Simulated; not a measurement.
# Single-point calculation of C₄H₄Se (charge +1)

System: C₄H₄Se, charge +1, multiplicity 2.
Method: B3LYP/6-31G*, UKS.

The geometry is that of the parent species in another charge or spin state. The geometry comes from this level: PBE0-D4/def2-TZVP.

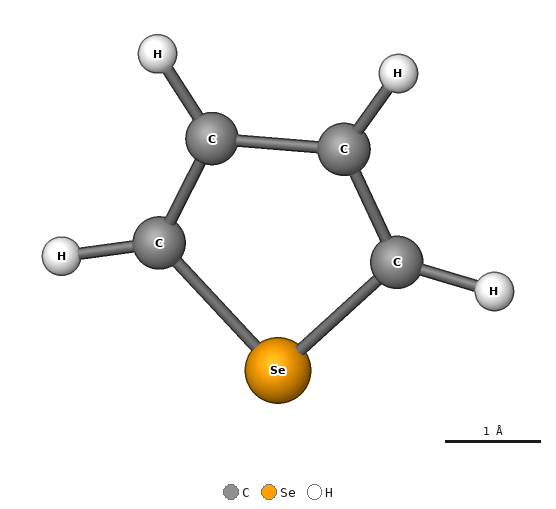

The structure as given in the input (ball-and-stick view, seen at a tilt). Bond lengths as drawn: C–C 1.36 to 1.42 Å, C–H 1.08 Å and C–Se 1.85 Å.

The input
```yaml
crystal:
  periodic: [false, false, false]
  atoms:
    - {symbol: C, position_ang: [0.161870, 0.966320, 0.120230]}
    - {symbol: C, position_ang: [0.964250, -0.189170, -0.094240]}
    - {symbol: C, position_ang: [0.270910, -1.350970, -0.203380]}
    - {symbol: Se, position_ang: [-1.550740, -1.070180, -0.035800]}
    - {symbol: C, position_ang: [-1.173010, 0.728430, 0.182560]}
    - {symbol: H, position_ang: [0.580520, 1.959720, 0.225910]}
    - {symbol: H, position_ang: [2.044320, -0.148290, -0.165330]}
    - {symbol: H, position_ang: [0.666130, -2.341940, -0.366510]}
    - {symbol: H, position_ang: [-1.964260, 1.446100, 0.336540]}
basis:
  gaussian: {orbitals: "6-31G*"}
total_charge: 1
magnetization: {spin_polarized: true, initial_magnetization: 1}
hamiltonian: {xc: {name: B3LYP}}
accuracy: high
output: {orbitals: {seedname: orbitals}}
```

Run on 1 thread of Arm Neoverse V2, 24 GiB of memory available, shared host.

Run as:
```bash
dft run job.yaml --threads 1 --pin off --max-ram 3480MiB --events-out events.jsonl --progress --plain --runs-dir runs
```

Output
```
Functional definition: B3LYP
  name "B3LYP"
  parameter a0 = 0.2
  parameter ax = 0.72
  parameter ac = 0.81
  exchange = (1 - a0 - ax)*slater_x + ax*b88_x + a0*exact_x
  correlation = (1 - ac)*vwn_rpa_c + ac*lyp_c
2262 factors; integrals over basis functions are off by at most 4.4e-9 eV
mean field evaluation 1: about -69528.4348 eV, gradient 5.7e1 eV
mean field evaluation 2: about -69492.1284 eV, gradient 9.9e1 eV
mean field evaluation 4: about -69545.5809 eV, gradient 1.0e1 eV
mean field evaluation 8: about -69546.1893 eV, gradient 9.7e-1 eV
mean field evaluation 16: about -69546.2003 eV, gradient 1.5e-2 eV
mean field evaluation 32: about -69546.3708 eV, gradient 8.2e-1 eV
mean field evaluation 64: about -69546.3251 eV, gradient 6.1e-1 eV
mean field -69546.38277747 eV, -2555.7824268408 hartree, gradient 1.4e-8 eV, S^2 0.765052; 3 other end points of the search recorded, 0 dependent functions left out
reference -69546.38281165 eV, -2555.7824280967 hartree; 31, 30 occupied and 72, 73 virtual orbitals, 2262 factors
Total energy: -69546.38281165 eV, -2555.7824280967 hartree
```

Results in brief

| quantity | value |
| --- | --- |
| outcome | converged |
| total energy | −2555.782428 hartree |
| basis functions | 103 |
| ⟨S²⟩ | 0.765 |
| SCF solution under orbital rotations | stable |
| HOMO (either spin) | −12.57 eV |
| LUMO (either spin) | −10.91 eV |
| wall time | 46 s |
| peak memory | 0.58 GiB |
